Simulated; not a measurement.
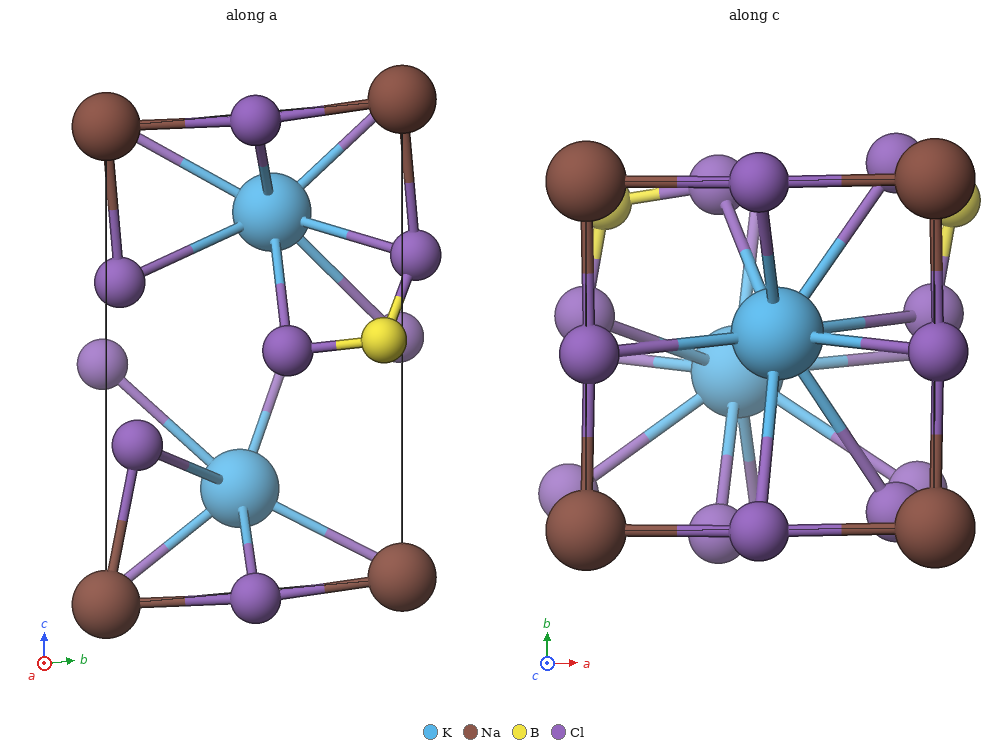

An orthographic ball-and-stick view of the structure, along the a axis and along the c axis. One unit cell is outlined, and atoms on its boundary appear in each equivalent place.

K$_{2}$NaBCl$_{6}$, a = 5.59 Å, b = 5.60 Å, c = 9.03 Å, α = 84.69°, β = 84.63°, γ = 89.09°.

Method: DFT PBE, scalar-relativistic, plane waves, PAW; an energy cutoff of 420 eV, 4×4×4 k-mesh, Gaussian smearing of 0.02 eV, no spin polarisation.

### Does it come out as a metal, or with a gap?

An insulator at this level, with a gap of 4.85 eV on the k-mesh (the true edges may lie between mesh points, so the gap can be somewhat smaller).

Starting structure: a structure type filled with these elements by a generator (whether the compound takes this form wasn't checked). Earlier steps of the study may have refined or changed the cell and positions. It was run through an electronic-structure code as a DFT input.

Timing: the run behind this (10 atoms in its input, 3 SCF iterations) took 83 s of wall time on one thread of Arm Neoverse V1, with a peak memory of 0.59 GiB. The host was shared, so the time is rough. The program was a development build.
